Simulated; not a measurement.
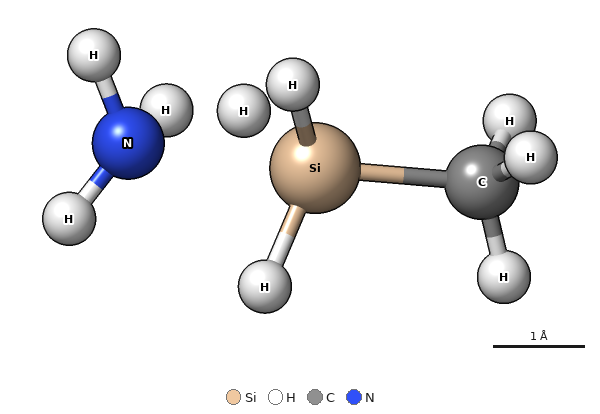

The structure as given in the input (ball-and-stick view, seen at a tilt). Bond lengths as drawn: C–H 1.11 Å, C–Si 1.87 Å, H–N 1.06 Å and H–Si 1.46 Å.

## Geometry relaxation, with input and output: CH$_{9}$NSi (part 1 of 2)

CH$_{9}$NSi, computed with RKS PBE0/6-31G*.

The input holds or restrains some coordinates. It belongs to a series of runs on one base structure; here: pulled along the bonds that form and break, towards end B.

### The input
```yaml
crystal:
  periodic: [false, false, false]
  atoms:
    - { symbol: Si, position_ang: [0.0, 0.0, 0.0] }
    - { symbol: H, position_ang: [0.0, 0.0, 1.81] }
    - { symbol: H, position_ang: [1.3768, 0.0, -0.4862] }
    - { symbol: C, position_ang: [-0.8808, 1.5259, -0.6227] }
    - { symbol: H, position_ang: [-1.9334, 1.2723, -0.8671] }
    - { symbol: H, position_ang: [-0.8624, 2.3106, 0.1622] }
    - { symbol: H, position_ang: [-0.3704, 1.9025, -1.5336] }
    - { symbol: H, position_ang: [-0.6877, -1.1914, -0.4862] }
    - { symbol: "N", position_ang: [1.1065, -1.6802, 0.6685] }
    - { symbol: H, position_ang: [0.6674, -2.6449, 0.6516] }
    - { symbol: H, position_ang: [2.0989, -1.5558, 1.0196] }
    - { symbol: H, position_ang: [0.5459, -0.829, 1.7642] }
basis:
  gaussian: { orbitals: "6-31G*" }
hamiltonian:
  xc: pbe0
relax:
  f_tol: 0.15
  max_steps: 25
  restrain:
    - { distance: [0, 8], at: 1.82, k: 30.0 }
    - { distance: [11, 1], at: 0.66, k: 30.0 }
    - { distance: [0, 1], at: 2.66, k: 30.0 }
    - { distance: [11, 8], at: 2.26, k: 30.0 }
output:
  orbitals: {}
```

Run on 1 thread of AMD EPYC (Zen 5), 32 GiB of memory available, shared host.

Launched with:
```bash
dft run input.yaml --threads 1 --pin off --max-ram 2048MiB --backend cpu --events-out ev --progress --plain --runs-dir out
```

### The program's output
```
The last accepted step is kept in [file] (removed where the run ends without a failure and the disk answers)
Engine: dft, x86_64-unknown-linux-gnu
Functional definition: PBE0
  parameter a = 0.25
  parameter kappa = 0.804
  parameter beta = 0.06672455060314922
  exchange = (1 - a)*pbe_x(kappa = kappa, mu = beta*pi^2/3) + a*exact_x
  correlation = pbe_c(beta = beta)
810 factors; integrals over basis functions are off by at most 6.8e-4 eV
mean field evaluation 1: about -10531.8986 eV, gradient 6.1e1 eV
mean field evaluation 2: about -10512.2865 eV, gradient 1.0e2 eV
mean field evaluation 4: about -10539.9490 eV, gradient 5.7e0 eV
mean field evaluation 8: about -10540.0457 eV, gradient 4.8e-2 eV
mean field evaluation 16: about -10540.0457 eV, gradient 3.9e-5 eV
mean field -10540.04573424 eV, -387.3395364338 hartree, gradient 3.9e-5 eV, S^2 0.000000; 0 other end points of the search recorded, 0 dependent functions left out
the calculation of the forces begins
reference -10540.04575494 eV, -387.3395371944 hartree; 18, 18 occupied and 49, 49 virtual orbitals, 810 factors
relax step   1: F+E_penalty+E_count = -10540.04573424 eV  Δ(F+E_penalty+E_count) = +0.000e0 eV  max|allowed force component| = 3.662e0 eV/Å  E_restraint = 22.60221718 eV  max|allowed force component, restraints' pulls added| = 2.397e1 eV/Å  Δτ_max = 0.0000 Å  (24 SCF iters, accepted)
  distance Si 0 - N 8 = 2.1200 Å
  distance H 11 - H 1 = 0.9937 Å
  distance Si 0 - H 1 = 1.8100 Å
  distance H 11 - N 8 = 1.4965 Å
these checks for a lower state are left out or cut short: starts, cluster_reference, orbital_swaps, neighbouring_geometries, increment
810 factors; integrals over basis functions are off by at most 6.0e-4 eV
mean field -10539.74122420 eV, -387.3283458963 hartree, gradient 1.8e-5 eV, S^2 0.000000; 0 other end points of the search recorded, 0 dependent functions left out
[... from here on the field's lines of each further geometry are left out, up to the last ...]
relax step   2: F+E_penalty+E_count = -10539.74122420 eV  Δ(F+E_penalty+E_count) = +3.045e-1 eV  max|allowed force component| = 2.539e0 eV/Å  E_restraint = 8.96507127 eV  max|allowed force component, restraints' pulls added| = 1.504e1 eV/Å  Δτ_max = 0.1949 Å  (34 SCF iters, accepted)
relax step   3: F+E_penalty+E_count = -10540.50950347 eV  Δ(F+E_penalty+E_count) = -7.683e-1 eV  max|allowed force component| = 2.263e0 eV/Å  E_restraint = 1.54318324 eV  max|allowed force component, restraints' pulls added| = 7.664e0 eV/Å  Δτ_max = 0.1947 Å  (33 SCF iters, accepted)
relax step   4: F+E_penalty+E_count = -10541.71528216 eV  Δ(F+E_penalty+E_count) = -1.206e0 eV  max|allowed force component| = 2.262e0 eV/Å  E_restraint = 0.01745468 eV  max|allowed force component, restraints' pulls added| = 1.611e0 eV/Å  Δτ_max = 0.1945 Å  (27 SCF iters, accepted)
relax step   5: F+E_penalty+E_count = -10542.36041379 eV  Δ(F+E_penalty+E_count) = -6.451e-1 eV  max|allowed force component| = 1.678e0 eV/Å  E_restraint = 0.04839744 eV  max|allowed force component, restraints' pulls added| = 6.669e-1 eV/Å  Δτ_max = 0.1948 Å  (27 SCF iters, accepted)
relax step   6: F+E_penalty+E_count = -10542.82966367 eV  Δ(F+E_penalty+E_count) = -4.692e-1 eV  max|allowed force component| = 8.499e-1 eV/Å  E_restraint = 0.09297848 eV  max|allowed force component, restraints' pulls added| = 1.359e0 eV/Å  Δτ_max = 0.1955 Å  (27 SCF iters, accepted)
relax step   7: F+E_penalty+E_count = -10543.16552443 eV  Δ(F+E_penalty+E_count) = -3.359e-1 eV  max|allowed force component| = 9.105e-1 eV/Å  E_restraint = 0.08679253 eV  max|allowed force component, restraints' pulls added| = 1.130e0 eV/Å  Δτ_max = 0.1949 Å  (27 SCF iters, accepted)
relax step   8: F+E_penalty+E_count = -10543.42893322 eV  Δ(F+E_penalty+E_count) = -2.634e-1 eV  max|allowed force component| = 1.283e0 eV/Å  E_restraint = 0.07865926 eV  max|allowed force component, restraints' pulls added| = 3.119e-1 eV/Å  Δτ_max = 0.1948 Å  (25 SCF iters, accepted)
relax step   9: F+E_penalty+E_count = -10543.56536597 eV  Δ(F+E_penalty+E_count) = -1.364e-1 eV  max|allowed force component| = 1.104e0 eV/Å  E_restraint = 0.07844890 eV  max|allowed force component, restraints' pulls added| = 6.331e-1 eV/Å  Δτ_max = 0.1950 Å  (25 SCF iters, accepted)
relax step  10: F+E_penalty+E_count = -10543.62804121 eV  Δ(F+E_penalty+E_count) = -6.268e-2 eV  max|allowed force component| = 1.095e0 eV/Å  E_restraint = 0.07945486 eV  max|allowed force component, restraints' pulls added| = 3.465e-1 eV/Å  Δτ_max = 0.1919 Å  (25 SCF iters, accepted)
relax step  11: F+E_penalty+E_count = -10543.65219551 eV  Δ(F+E_penalty+E_count) = -2.415e-2 eV  max|allowed force component| = 1.281e0 eV/Å  E_restraint = 0.06790009 eV  max|allowed force component, restraints' pulls added| = 1.889e-1 eV/Å  Δτ_max = 0.1999 Å  (25 SCF iters, accepted)
the calculation of the forces begins
reference -10543.65285395 eV, -387.4720956380 hartree; 18, 18 occupied and 49, 49 virtual orbitals, 810 factors
relax step  12: F+E_penalty+E_count = -10543.65283177 eV  Δ(F+E_penalty+E_count) = -6.363e-4 eV  max|allowed force component| = 1.304e0 eV/Å  E_restraint = 0.06481149 eV  max|allowed force component, restraints' pulls added| = 6.824e-2 eV/Å  Δτ_max = 0.0912 Å  (26 SCF iters, accepted)
  distance Si 0 - N 8 = 1.7825 Å
  distance H 11 - H 1 = 0.7076 Å
  distance Si 0 - H 1 = 2.6817 Å
  distance H 11 - N 8 = 2.2732 Å
810 factors; integrals over basis functions are off by at most 8.2e-4 eV
mean field evaluation 96: about -10543.6412 eV, gradient 8.6e-2 eV
```

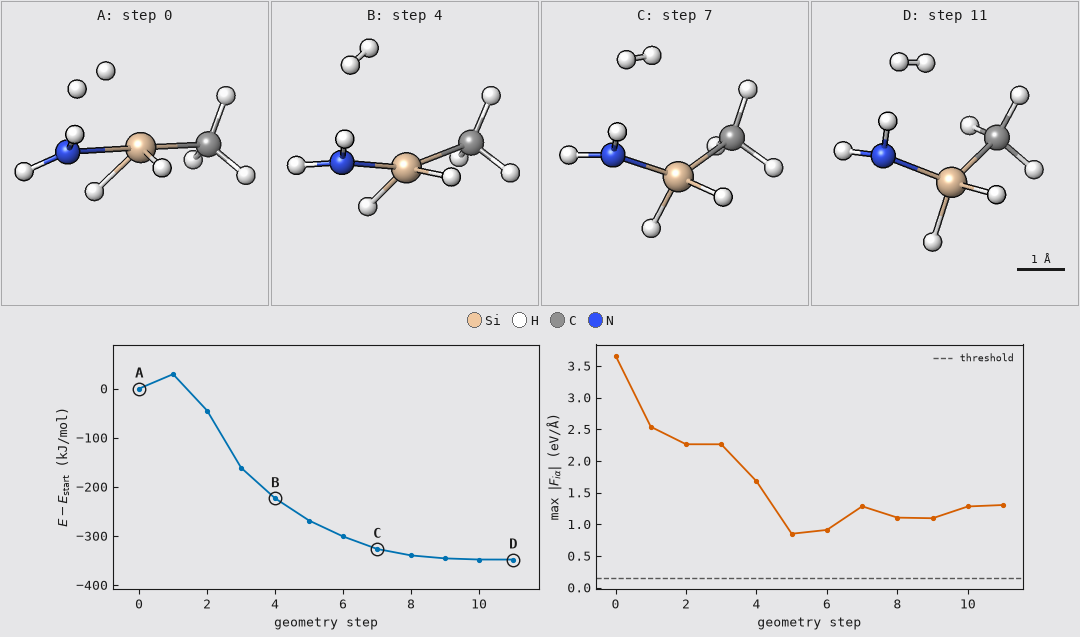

Frames of the restrained relaxation (ball-and-stick view, seen at a tilt) above the curves, on which the letters mark them (the first geometry is step 0 here and step 1 in the log).

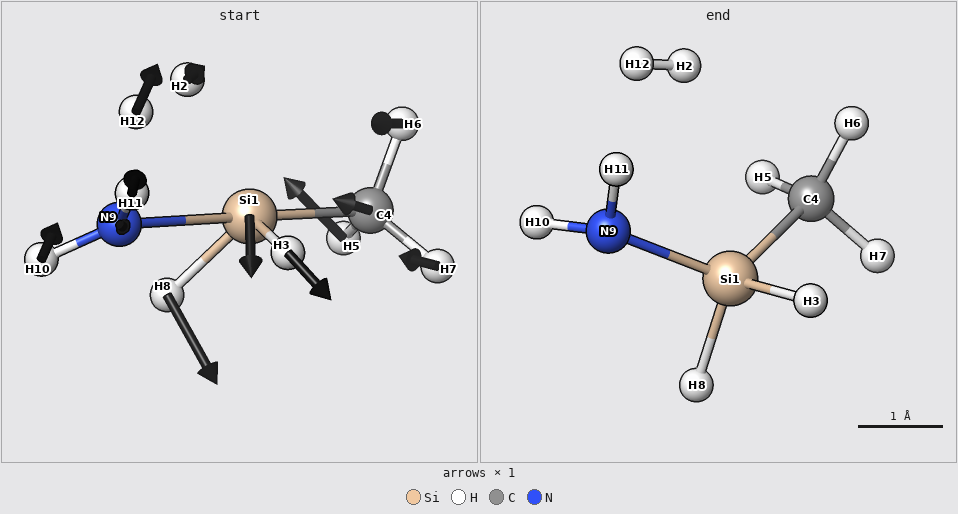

Before (left) and after (right) the restrained relaxation, at one scale (ball-and-stick view, seen at a tilt). The black arrows give the displacements, at true length. Over 11 geometry steps the energy falls by 348.0 kJ/mol. Largest force component: 3.7 eV/Å at the start, 1.3 eV/Å at the end. The largest move after the best rigid fit is that of H8, 1.27 Å. Largest moves by element: H 1.27 Å, Si 0.86 Å, C 0.56 Å, N 0.22 Å. Distances before and after: Si1–N9 2.120 → 1.783 Å, H2–H12 0.994 → 0.708 Å, N9–H10 1.060 → 1.011 Å, Si1–H3 1.460 → 1.491 Å. New bonds form: H2–H12 (0.99 → 0.71 Å). Among the angles that change: C4–Si1–N9 176.6° → 125.8°, H3–Si1–N9 67.2° → 103.9°, H8–Si1–N9 72.8° → 104.7°. (Atoms are counted from 1 in the order of the input.)

```
mean field -10543.65283177 eV, -387.4720948231 hartree, gradient 6.0e-6 eV, S^2 0.000000; 1 other end points of the search recorded, 0 dependent functions left out
the calculation of the forces begins
reference -10543.65285395 eV, -387.4720956380 hartree; 18, 18 occupied and 49, 49 virtual orbitals, 810 factors
Total energy: -10543.65285395 eV, -387.4720956380 hartree
Atom 0 at     0.383765    -0.371884    -0.662500 Å, force     0.569544    -0.882485     0.136531 eV/Å
Atom 1 at    -0.201331     0.317850     1.862087 Å, force    -0.739323     1.303782     0.038245 eV/Å
Atom 2 at     1.640634     0.167274    -1.256249 Å, force     0.005222     0.001204    -0.026734 eV/Å
Atom 3 at    -0.680276     1.135656    -0.261139 Å, force    -0.028505    -0.002973    -0.042302 eV/Å
Atom 4 at    -1.651956     0.890551     0.178362 Å, force    -0.025358    -0.003388     0.011997 eV/Å
Atom 5 at    -0.188161     1.879522     0.372905 Å, force     0.015694    -0.006901     0.002201 eV/Å
Atom 6 at    -0.871184     1.613589    -1.232521 Å, force    -0.013462    -0.009780     0.018267 eV/Å
Atom 7 at    -0.377382    -1.151937    -1.681539 Å, force    -0.001610     0.005907     0.018932 eV/Å
Atom 8 at     0.952871    -1.589530     0.508300 Å, force    -0.263940     0.506393    -1.057143 eV/Å
Atom 9 at     0.281604    -2.210296     0.940092 Å, force    -0.013872     0.004799     0.011645 eV/Å
Atom 10 at     1.664647    -1.316873     1.170436 Å, force     0.047998    -0.012345     0.036899 eV/Å
Atom 11 at     0.107570    -0.253922     2.142066 Å, force     0.447612    -0.904215     0.851462 eV/Å
Dipole moment:    -0.135467     0.107245     0.308759 e Å
```

### Trajectory as extended XYZ (Å, eV, eV/Å), 12 frames, from step=1 to step=12
```
12
Properties=species:S:1:pos:R:3:forces:R:3 step=1 energy=-10540.04573
Si    0.0000    0.0000    0.0000    1.3691  -1.4466   0.4032
H     0.0000    0.0000    1.8100   -0.7872   1.3040  -1.0717
H     1.3768    0.0000   -0.4862    0.3719   1.5649  -0.6927
C    -0.8808    1.5259   -0.6227   -0.5974   0.6992   0.6690
H    -1.9334    1.2723   -0.8671    0.4276   0.2843   0.1420
H    -0.8624    2.3106    0.1622   -0.1795  -0.0362  -0.5768
H    -0.3704    1.9025   -1.5336   -0.1845  -0.2119   0.4556
H    -0.6877   -1.1914   -0.4862   -1.1705   0.0501  -0.3588
N     1.1065   -1.6802    0.6685   -0.1583  -0.0264   3.6616
H     0.6674   -2.6449    0.6516    1.4098   1.2108   0.5133
H     2.0989   -1.5558    1.0196   -1.2766  -1.1909  -0.8611
H     0.5459   -0.8290    1.7642    0.7756  -2.2012  -2.2836
12
Properties=species:S:1:pos:R:3:forces:R:3 step=2 energy=-10539.74122
Si    0.0509   -0.0703   -0.1433    1.8061  -2.5386   0.4281
H     0.0176   -0.0252    2.0024   -0.3252   0.5773   0.4656
H     1.4056    0.0206   -0.5095    1.4100   1.6593  -1.2716
C    -0.8797    1.5217   -0.6178   -0.3749   0.1551   1.1468
H    -1.9293    1.2758   -0.8651    0.3392   0.1479   0.1612
H    -0.8632    2.3093    0.1580   -0.0832  -0.0563  -0.4081
H    -0.3744    1.9017   -1.5278   -0.0390  -0.2335   0.3885
H    -0.7118   -1.2089   -0.5029   -1.6434  -0.5473  -0.9548
N     1.1248   -1.6945    0.5592   -0.0254   0.1821   1.0953
H     0.6810   -2.6385    0.6562    0.9244   1.0607   0.3218
H     2.0811   -1.5710    1.0050   -1.5565  -0.7448  -0.7558
H     0.4583   -0.7107    1.8659   -0.4320   0.3382  -0.6170
```

Run time: the PBE0/6-31G* relaxation behind this (12 atoms in its input) took 19 s on one thread of AMD EPYC 9R45 (Zen 5). The machine was shared, so the time is rough. The program was a development build.
